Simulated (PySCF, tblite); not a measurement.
**C₃H₉F₃GeSi₂: geometry, infrared bands and NMR shifts**

Wanted: the infrared bands and NMR shifts of C₃H₉F₃GeSi₂ (`C=C[Si@H](C[SiH3])[Ge]([F])([F])[F]`), by calculation.

Computed with tblite 0.8.0 and PySCF 2.14.0, with density-fitted response routines of our own, on a single molecule in the gas phase. Atoms count from 0, in the outputs and in this text.

## Step 1: Starting geometry

18 atoms, charge 0, multiplicity 1; geometry from: force field or distance geometry start.

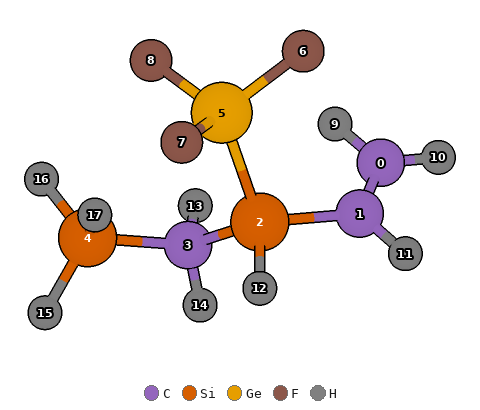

The starting geometry (carbon purple, silicon orange, germanium amber, fluorine brown, hydrogen grey), atoms numbered.

## Step 2: Relaxing the molecule with GFN2-xTB

What the job is given:

```
{"job": {"kind": "relax", "xc": "GFN2-xTB", "basis": "xTB"}, "charge": 0, "multiplicity": 1}
C      2.836300    -0.134700    -0.815100
C      2.162000    -0.145000     0.320400
Si     0.335900    -0.011700     0.420900
C     -0.515700    -1.390600    -0.501700
Si    -2.350300    -1.007200    -0.536700
Ge    -0.442100     2.061900    -0.263600
F      0.916700     3.172400    -0.473300
F     -1.560600     2.700900     0.945700
F     -1.289500     1.936100    -1.766000
H      2.246900    -0.030700    -1.725700
H      3.894500    -0.214600    -0.887100
H      2.745300    -0.255900     1.257200
H     -0.025000    -0.139700     1.855400
H     -0.100000    -1.513700    -1.526300
H     -0.319500    -2.325700     0.048100
H     -3.147300    -2.053600     0.137200
H     -2.816800    -0.918800    -1.928400
H     -2.579700     0.276900     0.162600
```

The run is started by

```console
> OMP_NUM_THREADS=1 python probes_run.py task.json out
```

One launch serves the whole session: the jobs run in the order shown.

The program printed:

```text
step      E/eV     max force
  0    -835.25477    1.910
  1    -835.38900    1.137
  2    -835.46489    0.921
  3    -835.55029    0.721
  4    -835.60453    0.547
  5    -835.63740    0.465
  6    -835.66721    0.461
  7    -835.70029    0.554
  8    -835.72981    0.396
  9    -835.74934    0.393
 10    -835.76263    0.305
 11    -835.77106    0.294
 12    -835.77790    0.258
 13    -835.78352    0.153
 14    -835.78723    0.141
 15    -835.78995    0.178
 16    -835.79224    0.172
 17    -835.79416    0.107
 18    -835.79597    0.105
 19    -835.79780    0.098
 20    -835.79964    0.139
 21    -835.80141    0.116
 22    -835.80298    0.096
 23    -835.80419    0.073
 24    -835.80517    0.076
 25    -835.80609    0.072
 26    -835.80690    0.076
 27    -835.80761    0.073
 28    -835.80822    0.058
 29    -835.80875    0.061
 30    -835.80928    0.076
 31    -835.80985    0.073
 32    -835.81041    0.057
 33    -835.81086    0.043
 34    -835.81121    0.044
 35    -835.81151    0.045
 36    -835.81182    0.062
 37    -835.81212    0.061
 38    -835.81237    0.035
 39    -835.81257    0.035
 40    -835.81278    0.035
 41    -835.81302    0.045
 42    -835.81334    0.044
 43    -835.81375    0.057
 44    -835.81431    0.062
 45    -835.81507    0.068
 46    -835.81605    0.093
 47    -835.81720    0.110
 48    -835.81842    0.101
 49    -835.81976    0.093
 50    -835.82120    0.100
 51    -835.82256    0.092
 52    -835.82373    0.073
 53    -835.82490    0.084
 54    -835.82631    0.116
 55    -835.82799    0.115
 56    -835.82860    0.130
 57    -835.83019    0.101
 58    -835.83121    0.058
 59    -835.83206    0.059
 60    -835.83365    0.096
 61    -835.83504    0.097
 62    -835.83641    0.082
 63    -835.83727    0.063
 64    -835.83777    0.054
 65    -835.83815    0.062
 66    -835.83868    0.065
 67    -835.83991    0.084
 68    -835.84136    0.089
 69    -835.84302    0.101
 70    -835.84455    0.096
 71    -835.84578    0.102
 72    -835.84680    0.095
 73    -835.84772    0.085
 74    -835.84848    0.060
 75    -835.84893    0.054
 76    -835.84952    0.074
 77    -835.85049    0.083
 78    -835.85183    0.090
 79    -835.85339    0.102
 80    -835.85479    0.101
 81    -835.85587    0.071
 82    -835.85671    0.079
 83    -835.85749    0.090
 84    -835.85839    0.081
 85    -835.85953    0.093
 86    -835.86093    0.089
 87    -835.86202    0.109
 88    -835.86330    0.098
 89    -835.86467    0.103
 90    -835.86640    0.136
 91    -835.86806    0.171
 92    -835.86960    0.211
 93    -835.87143    0.122
 94    -835.87342    0.125
 95    -835.87446    0.081
 96    -835.87578    0.100
 97    -835.87674    0.070
 98    -835.87737    0.060
 99    -835.87783    0.050
100    -835.87832    0.053
101    -835.87877    0.058
102    -835.87921    0.059
103    -835.87965    0.040
104    -835.88001    0.040
105    -835.88056    0.048
106    -835.88131    0.070
107    -835.88242    0.067
108    -835.88370    0.074
109    -835.88478    0.065
110    -835.88493    0.123
111    -835.88578    0.068
112    -835.88620    0.070
113    -835.88752    0.073
114    -835.88851    0.086
115    -835.89005    0.101
116    -835.89215    0.105
117    -835.89500    0.102
118    -835.89706    0.089
119    -835.89789    0.095
120    -835.89716    0.183
121    -835.89867    0.052
122    -835.89903    0.051
123    -835.90033    0.063
124    -835.90105    0.072
125    -835.90219    0.069
126    -835.90308    0.067
127    -835.90354    0.040
128    -835.90372    0.024
129    -835.90388    0.022
130    -835.90403    0.036
131    -835.90415    0.035
132    -835.90430    0.023
133    -835.90444    0.028
134    -835.90455    0.027
135    -835.90463    0.021
136    -835.90471    0.018
137    -835.90485    0.028
138    -835.90505    0.037
139    -835.90525    0.033
140    -835.90542    0.028
141    -835.90557    0.030
142    -835.90577    0.042
143    -835.90607    0.056
144    -835.90648    0.061
145    -835.90685    0.040
146    -835.90707    0.033
147    -835.90720    0.030
148    -835.90733    0.028
149    -835.90748    0.031
150    -835.90763    0.028
151    -835.90774    0.029
152    -835.90781    0.024
153    -835.90789    0.020
154    -835.90798    0.022
155    -835.90809    0.027
156    -835.90817    0.028
157    -835.90823    0.020
158    -835.90828    0.016
159    -835.90834    0.017
160    -835.90841    0.025
161    -835.90851    0.032
162    -835.90864    0.026
163    -835.90879    0.029
164    -835.90894    0.026
165    -835.90905    0.020
166    -835.90914    0.036
167    -835.90922    0.023
168    -835.90934    0.018
169    -835.90942    0.019
170    -835.90954    0.023
171    -835.90963    0.024
172    -835.90972    0.019
173    -835.90979    0.021
174    -835.90985    0.019
175    -835.90992    0.028
176    -835.91001    0.035
177    -835.91012    0.032
178    -835.91024    0.026
179    -835.91034    0.019
180    -835.91041    0.013
181    -835.91045    0.016
182    -835.91050    0.019
183    -835.91054    0.017
184    -835.91059    0.017
185    -835.91065    0.018
186    -835.91073    0.025
187    -835.91084    0.035
188    -835.91096    0.033
189    -835.91105    0.020
190    -835.91111    0.026
191    -835.91116    0.015
192    -835.91120    0.014
193    -835.91126    0.015
194    -835.91129    0.014
195    -835.91133    0.009
```

Hardware: 1 thread of Intel Xeon at 2.50GHz, shared host.

Step by step: (not every step is listed)

| step | energy from step 0 (eV) | largest force (eV/Å) |
| --- | --- | --- |
| 0 | 0.0000 | 1.9101 |
| 1 | -0.1342 | 1.1369 |
| 2 | -0.2101 | 0.9214 |
| 3 | -0.2955 | 0.7205 |
| 4 | -0.3498 | 0.5467 |
| 5 | -0.3826 | 0.4650 |
| 6 | -0.4124 | 0.4609 |
| 7 | -0.4455 | 0.5542 |
| 8 | -0.4750 | 0.3957 |
| 26 | -0.5521 | 0.0758 |
| 44 | -0.5595 | 0.0619 |
| 62 | -0.5816 | 0.0820 |
| 80 | -0.6000 | 0.1007 |
| 98 | -0.6226 | 0.0597 |
| 116 | -0.6374 | 0.1047 |
| 134 | -0.6498 | 0.0274 |
| 152 | -0.6530 | 0.0237 |
| 170 | -0.6548 | 0.0234 |
| 188 | -0.6562 | 0.0326 |
| 190 | -0.6563 | 0.0262 |
| 191 | -0.6564 | 0.0148 |
| 192 | -0.6564 | 0.0145 |
| 193 | -0.6565 | 0.0153 |
| 194 | -0.6565 | 0.0136 |
| 195 | -0.6566 | 0.0093 |

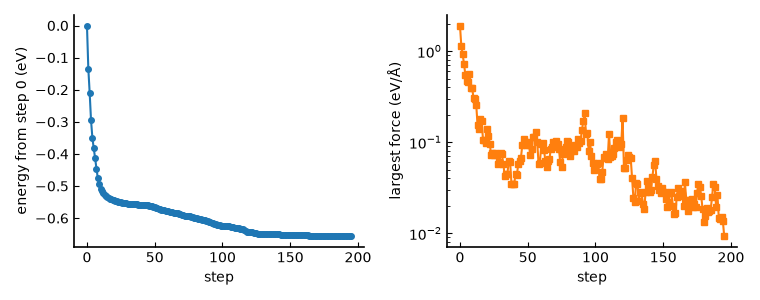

Energy and force, step by step.

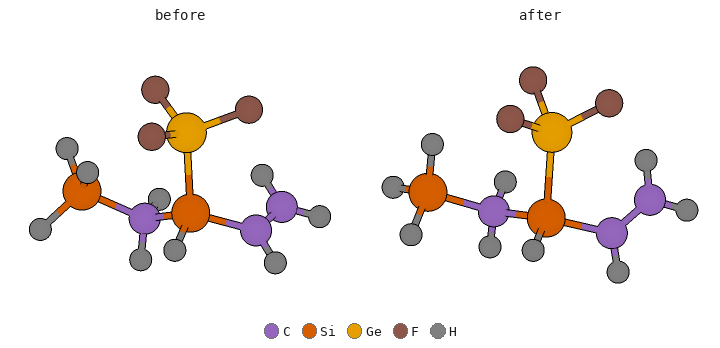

Before and after, at one scale.

Distances of close pairs at the start and the end, largest changes first:

| bond | before (Å) | after (Å) | change (Å) |
| --- | --- | --- | --- |
| Si2–Ge5 | 2.318 | 2.441 | +0.123 |
| Ge5–F8 | 1.729 | 1.797 | +0.067 |
| C3–Si4 | 1.875 | 1.925 | +0.051 |
| C1–Si2 | 1.834 | 1.882 | +0.049 |
| Ge5–F6 | 1.767 | 1.798 | +0.031 |
| C1–H11 | 1.109 | 1.084 | -0.025 |
| Si2–C3 | 1.865 | 1.890 | +0.025 |
| Ge5–F7 | 1.767 | 1.791 | +0.024 |

The end geometry stands in the next job.

## Step 3: Vibrational analysis with GFN2-xTB

What the job is given:

```
{"job": {"kind": "ir", "xc": "GFN2-xTB", "basis": "xTB"}, "charge": 0, "multiplicity": 1}
C      3.001083     0.339566    -0.512233
C      2.235923    -0.497010     0.175854
Si     0.384448    -0.292422     0.446421
C     -0.725770    -1.412729    -0.594793
Si    -2.613845    -1.113444    -0.366345
Ge    -0.174450     1.947476    -0.348009
F      0.951883     3.348060    -0.410626
F     -1.548176     2.763852     0.459738
F     -0.763944     2.058655    -2.041836
H      2.604985     1.235372    -0.968152
H      4.058687     0.175565    -0.647061
H      2.691989    -1.379406     0.609541
H      0.043982    -0.238675     1.872116
H     -0.487103    -1.250100    -1.648182
H     -0.499170    -2.458254    -0.386444
H     -2.933191    -1.466802     1.021458
H     -3.302834    -2.031321    -1.277526
H     -2.933258     0.277934    -0.660337
```

The program printed:

```text
mode    cm-1     km/mol
  1      18.4      0.20
  2      37.6      2.01
  3      41.9      1.45
  4      46.5      3.11
  5      62.4      0.37
  6      90.5      0.70
  7     104.6      1.11
  8     113.8      0.35
  9     143.2      8.06
 10     147.5      7.58
 11     160.7      9.28
 12     182.6     33.47
 13     194.3     23.50
 14     243.2     40.04
 15     364.1     52.49
 16     402.0    134.20
 17     406.5    123.67
 18     418.0    183.51
 19     469.6     16.89
 20     491.4     21.35
 21     515.3     30.48
 22     593.2     51.88
 23     613.7    116.70
 24     671.3     99.72
 25     704.5    142.45
 26     715.2     47.04
 27     765.1    184.92
 28     775.2    307.62
 29     778.3    508.97
 30     816.9     46.19
 31     930.1     12.50
 32     989.0      3.67
 33    1000.3     10.93
 34    1010.0     22.60
 35    1109.5    128.61
 36    1258.2      1.30
 37    1405.7     12.06
 38    1425.5      2.67
 39    1649.8     18.70
 40    2222.8     80.89
 41    2242.4    408.39
 42    2258.6    305.91
 43    2322.8    211.39
 44    2957.9     11.85
 45    2982.8     11.86
 46    3025.5     21.22
 47    3070.2      8.50
 48    3101.2     26.41
```

The strongest bands and the atoms that carry them (share of the mass-weighted mode):

| cm⁻¹ | km/mol | atoms |
| --- | --- | --- |
| 418 | 183.5 | Ge5 32 %, F7 21 %, F6 16 %, F8 15 % |
| 704 | 142.4 | C3 27 %, H14 19 %, H13 17 %, H12 12 % |
| 765 | 184.9 | H17 47 %, H15 45 % |
| 775 | 307.6 | H16 50 %, H17 27 %, H15 10 % |
| 778 | 509.0 | H15 35 %, H16 32 %, Si4 11 % |
| 2242 | 408.4 | H15 86 %, H12 10 % |
| 2259 | 305.9 | H16 96 % |
| 2323 | 211.4 | H17 97 % |

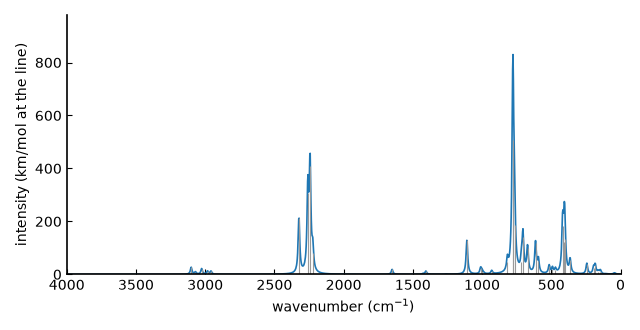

The infrared spectrum from these modes, unscaled. Lines are broadened to a width of 14 cm⁻¹ (Lorentzian).

## Step 4: Shielding tensors: PBE0/pcSseg-1

Settings changed since step 3:

```diff
@@ -1,2 +1,2 @@
-{"job": {"kind": "ir", "xc": "GFN2-xTB", "basis": "xTB"}, "charge": 0, "multiplicity": 1}
+{"job": {"kind": "nmr", "xc": "PBE0", "basis": "pcSseg-1"}, "charge": 0, "multiplicity": 1}
 C      3.001083     0.339566    -0.512233
```

Method: GIAO PBE0/pcSseg-1 NMR shielding, non-relativistic, gas phase.

The program printed:

```text
coarse grid: 73928 points
cycle   1  E = -3073.8816838870  dE = -2.469e-01  |g| = 1.397e+00  |ddm| = 3.930e+00
cycle   2  E = -3073.3193212511  dE =  5.624e-01  |g| = 2.345e+00  |ddm| = 2.251e+00
cycle   3  E = -3074.1367924215  dE = -8.175e-01  |g| = 2.362e-01  |ddm| = 1.570e+00
cycle   4  E = -3074.1446591649  dE = -7.867e-03  |g| = 9.037e-02  |ddm| = 2.064e-01
cycle   5  E = -3074.1459398668  dE = -1.281e-03  |g| = 2.305e-02  |ddm| = 8.083e-02
cycle   6  E = -3074.1460742929  dE = -1.344e-04  |g| = 7.345e-03  |ddm| = 2.623e-02
cycle   7  E = -3074.1460870293  dE = -1.274e-05  |g| = 1.891e-03  |ddm| = 6.617e-03
cycle   8  E = -3074.1460879217  dE = -8.924e-07  |g| = 5.618e-04  |ddm| = 2.042e-03
final grid: 153680 points
cycle   9  E = -3074.1461238250  dE = -8.299e-08  |g| = 7.412e-04  |ddm| = 1.895e-03
cycle  10  E = -3074.1461236711  dE =  1.539e-07  |g| = 1.074e-03  |ddm| = 1.467e-03
cycle  11  E = -3074.1461239518  dE = -2.807e-07  |g| = 1.096e-04  |ddm| = 8.828e-04
cycle  12  E = -3074.1461239545  dE = -2.731e-09  |g| = 1.780e-05  |ddm| = 8.804e-05
cycle  13  E = -3074.1461239546  dE = -7.367e-11  |g| = 7.460e-06  |ddm| = 2.343e-05
converged SCF energy = -3074.1461239546

GIAO shielding tensors (ppm)
atom      isotropic    diamagn.    paramagn.     s11        s22        s33       span
  0 C       35.198     254.832    -219.634    -87.422     34.459    158.557    245.979
  1 C       51.178     263.608    -212.430    -61.270     43.453    171.351    232.620
  2 Si     355.685     882.490    -526.804    301.795    368.127    397.133     95.338
  3 C      193.301     261.093     -67.792    189.504    192.893    197.507      8.003
  4 Si     422.686     879.740    -457.054    402.505    408.627    456.926     54.421
  5 Ge    1364.212    2758.324   -1394.112   1268.149   1284.979   1539.508    271.359
  6 F      265.700     478.059    -212.358    165.919    231.484    399.698    233.780
  7 F      256.260     478.438    -222.178    151.342    232.073    385.364    234.022
  8 F      267.138     479.519    -212.381    161.821    250.186    389.407    227.587
  9 H       25.014      32.284      -7.270     21.611     23.902     29.529      7.918
 10 H       24.963      27.591      -2.628     22.639     24.015     28.233      5.594
 11 H       25.267      30.256      -4.990     24.007     24.440     27.353      3.346
 12 H       26.467      30.436      -3.968     23.911     24.479     31.012      7.101
 13 H       31.149      33.723      -2.574     26.791     29.113     37.543     10.752
 14 H       31.273      31.655      -0.382     25.384     28.572     39.865     14.481
 15 H       27.688      28.969      -1.281     24.362     25.621     33.081      8.720
 16 H       27.468      28.153      -0.684     23.761     24.860     33.784     10.022
 17 H       27.357      29.374      -2.017     22.478     28.470     31.124      8.646
```

Wall time 3.1 min (1 thread of Intel Xeon at 2.50GHz, shared host); peak memory 1.1 GiB.

Shifts follow as δ = σ(reference) − σ, with reference shieldings (ppm) from runs at the same level and on the same kind of geometry: 1H TMS 31.72, 13C TMS 186.9, 29Si TMS 349.2, 19F CFCl3 170.9, 73Ge GeMe4 1331. The references are single molecules in the gas phase, so shifts against H2O, NH3, PH3, H3PO4 or CFCl3 are not on the usual liquid scales and can be off by tens of ppm. Atoms listed in one row are averaged.

| atoms | environment | σ (ppm) | δ (ppm) |
| --- | --- | --- | --- |
| C0 | terminal =CH2 carbon | 35.2 | 151.7 |
| C1 | alkene CH | 51.2 | 135.7 |
| C3 | sp3 CH2 bonded to 2 Si | 193.3 | -6.4 |
| H10 | hydrogen on a terminal =CH2 carbon | 24.96 | 6.75 |
| H9 | hydrogen on a terminal =CH2 carbon | 25.01 | 6.70 |
| H11 | hydrogen on an alkene CH | 25.27 | 6.45 |
| H12 | hydrogen on a silicon bonded to 2 C, Ge | 26.47 | 5.25 |
| H15, H16, H17 | hydrogen on a silicon bonded to C | 27.50 | 4.21 |
| H13 | hydrogen on an sp3 CH2 bonded to 2 Si | 31.15 | 0.57 |
| H14 | hydrogen on an sp3 CH2 bonded to 2 Si | 31.27 | 0.44 |
| Si2 | silicon bonded to 2 C, Ge, H | 355.7 | -6.5 |
| Si4 | silicon bonded to C, 3 H | 422.7 | -73.5 |
| Ge5 | germanium bonded to 3 F, Si | 1364 | -33 |
| F6, F7, F8 | fluorine bonded to Ge | 263.0 | -92.1 |

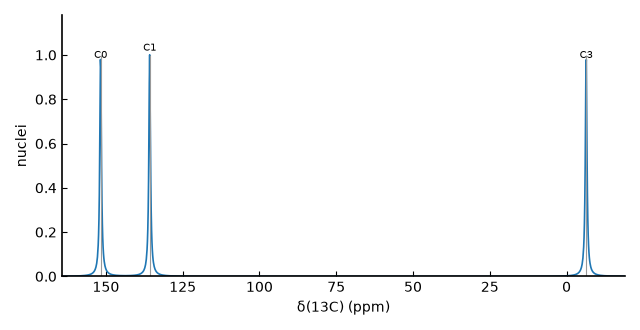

13C lines at the computed shifts, without couplings. Lines are broadened to a width of 0.63 ppm (Lorentzian).

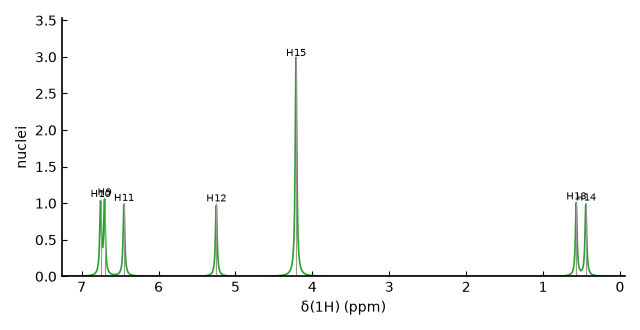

1H lines at the computed shifts, without couplings. Lines are broadened to a width of 0.03 ppm (Lorentzian).

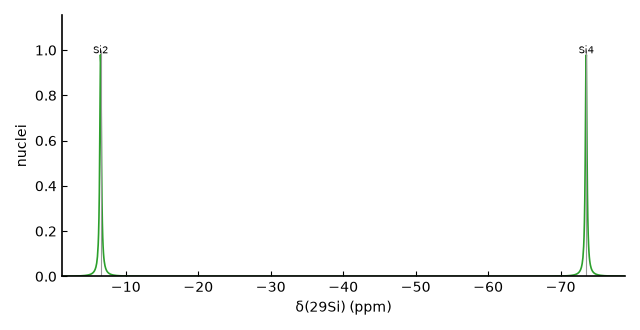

29Si lines at the computed shifts, without couplings. Lines are broadened to a width of 0.27 ppm (Lorentzian).

Charges from the same density, by scheme (e):

| atoms | Mulliken | IAO | Hirshfeld | ESP fit |
| --- | --- | --- | --- | --- |
| C0 | -0.14 | -0.25 | -0.06 | -0.26 |
| C1 | -0.51 | -0.42 | -0.14 | -0.42 |
| Si2 | 0.73 | 0.68 | 0.35 | 0.50 |
| C3 | -0.86 | -0.81 | -0.24 | -0.53 |
| Si4 | 0.49 | 0.61 | 0.33 | 0.36 |
| Ge5 | 1.12 | 1.32 | 0.54 | 0.75 |
| F6, F7, F8 | -0.49 | -0.51 | -0.26 | -0.33 |

Hirshfeld charges:

C0 -0.06; C1 -0.14; Si2 0.35; C3 -0.24; Si4 0.33; Ge5 0.54; F6 -0.26; F7 -0.26; F8 -0.26; H9 0.05; H10 0.06; H11 0.05; H12 -0.06; H13 0.05; H14 0.05; H15 -0.07; H16 -0.07; H17 -0.06

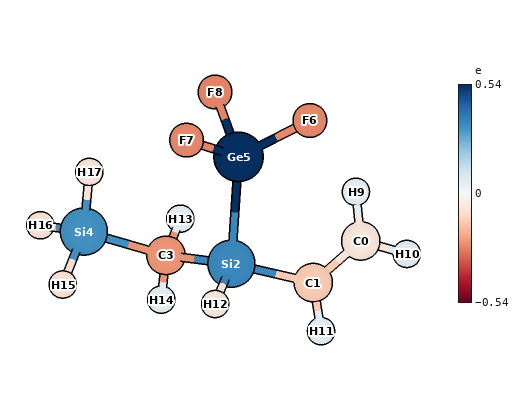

Hirshfeld charges, as colours on the atoms.

Mayer bond orders: C0–C1 1.98, C1–Si2 0.91, Si2–C3 0.95, C3–Si4 0.87, Si2–Ge5 0.79, Ge5–F6 0.77, Ge5–F7 0.79, Ge5–F8 0.78.

Orbitals, density, ELF and potential are computed afterwards from the orbital file.

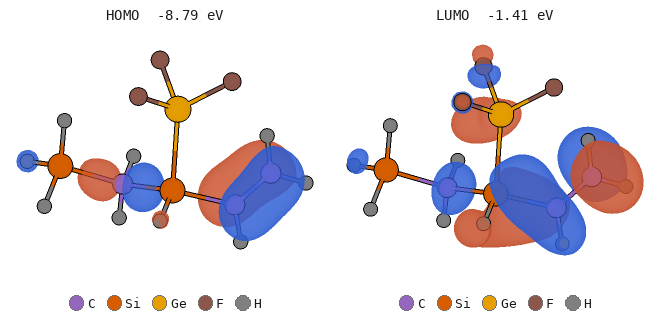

PBE0/pcSseg-1 orbitals near the gap, drawn at the value that encloses 70 % of each; the two colours are the two signs.

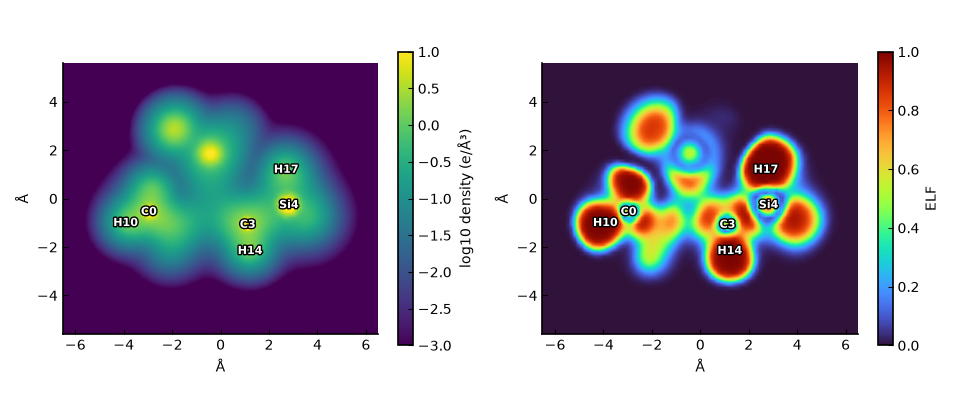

Density (left) and ELF (right) in a plane through or near 6 of the atoms.

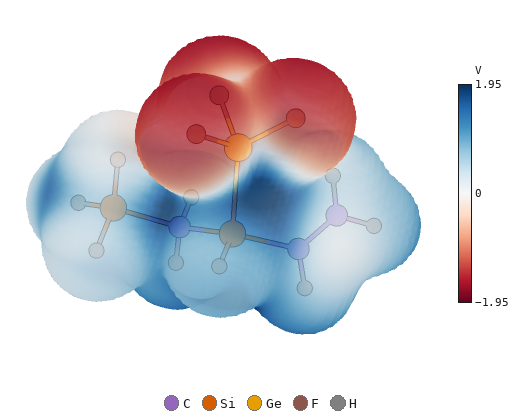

The potential that a unit positive charge feels on the 0.002 e/bohr³ surface, from -1.59 V near F7 to 1.95 V near Ge5.

## Step 5: Outcome

| quantity | value |
| --- | --- |
| strongest single infrared mode (GFN2-xTB) | 778 cm⁻¹, 509 km/mol |
| zero-point energy (GFN2-xTB) | 65.8 kcal/mol |
| 13C shifts against TMS (PBE0/pcSseg-1) | 151.7, 135.7, -6.4 ppm |
| 1H shifts against TMS (PBE0/pcSseg-1, means over atoms taken as alike) | 6.75, 6.70, 6.45, 5.25, 4.21, 0.57, 0.44 ppm |
| 29Si shifts against TMS (PBE0/pcSseg-1) | -6.5, -73.5 ppm |
| 73Ge shifts against GeMe4 (PBE0/pcSseg-1) | -33 ppm |
| 19F shifts against CFCl3 (PBE0/pcSseg-1, means over atoms taken as alike) | -92.1 ppm |
| surface potential, least and greatest | -1.59 V and 1.95 V |

**Reading.** Over 195 steps the energy fell by 0.657 eV; of the close pairs, Si2–Ge5 changed most, 2.318 to 2.441 Å. All 48 modes are real, so the xTB geometry is a minimum. GFN2-xTB is a fitted tight-binding method: band positions and strengths are rough. Its intensities can rank the bands wrongly. The most deshielded carbon is C0 (terminal =CH2 carbon), at 151.7 ppm: the olefinic region. At PBE0/pcSseg-1: The widest tensor belongs to Ge5: span 271 ppm, with a paramagnetic part of -1394 ppm. At PBE0/pcSseg-1, counted by nearest atom on the grid, the HOMO lies on C0, C1 about 32 % each; C3 10 %, the LUMO on C0 24 %; C1 18 %. Spin-orbit coupling is left out, which matters for shieldings and couplings at and beside the heavy atoms.
